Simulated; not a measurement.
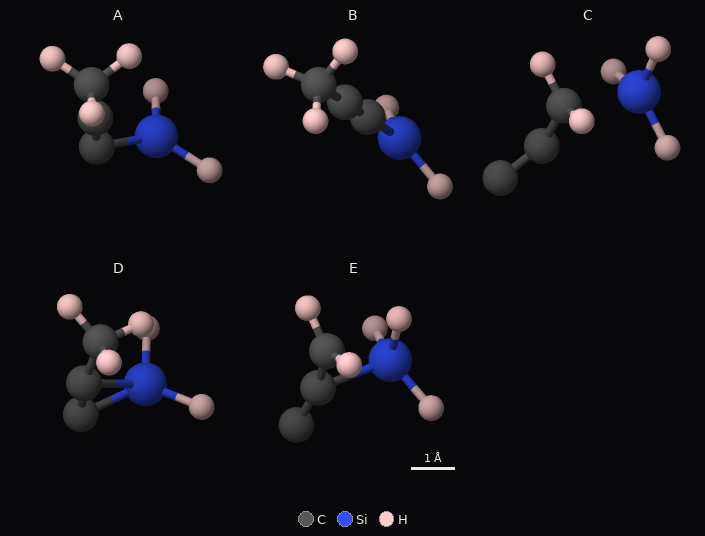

5 geometries from one relaxation of C$_{3}$H$_{5}$Si (charge +1), in shuffled order. Style: ball-and-stick. Shown from a free direction.

Level of theory: RKS PBE0-D4/def2-TZVP. Settings: force threshold 0.005 eV/Å; at most 200 steps.

Order the frames from highest to lowest energy.

C, E, D, A, B. They are steps 0, 7, 13, 18, 31, at +515.5 kJ/mol, +394.9 kJ/mol, +117.8 kJ/mol, +36.2 kJ/mol relative to the last. Over 30 accepted moves (31 points after the start) the energy falls by 515.5 kJ/mol. The largest force component goes from 5.7 to 0.0024 eV/Å. The line search rejected the trial step at point 25 of the run. A C atom moves most after the best rigid fit: 2.79 Å. By element the largest moves are C 2.79 Å, H 2.54 Å, Si 1.82 Å. Near-neighbour distances that change, for instance: H–Si 1.468 → 4.837 Å, C–Si 2.225 → 4.372 Å, C–Si 3.816 → 1.724 Å, C–H 2.587 → 1.097 Å. New bonds form, among them: C–H (2.59 → 1.10 Å), C–Si (3.82 → 1.72 Å). Bonds break, among them: H–Si (1.47 → 4.84 Å). Bond angles that change, for instance: C–C–C 141.1° → 179.7°, C–C–H 117.7° → 110.7°, H–C–H 114.9° → 110.1°.

Time and hardware: the PBE0-D4/def2-TZVP relaxation behind this (9 atoms in its input) took 91 s on 2 threads of Arm Neoverse V2. The command was `dft run in.yaml --threads 2 --pin off --events-out ev --progress --plain --max-ram 4352MiB`. The host was shared with other jobs. The program was a development build.
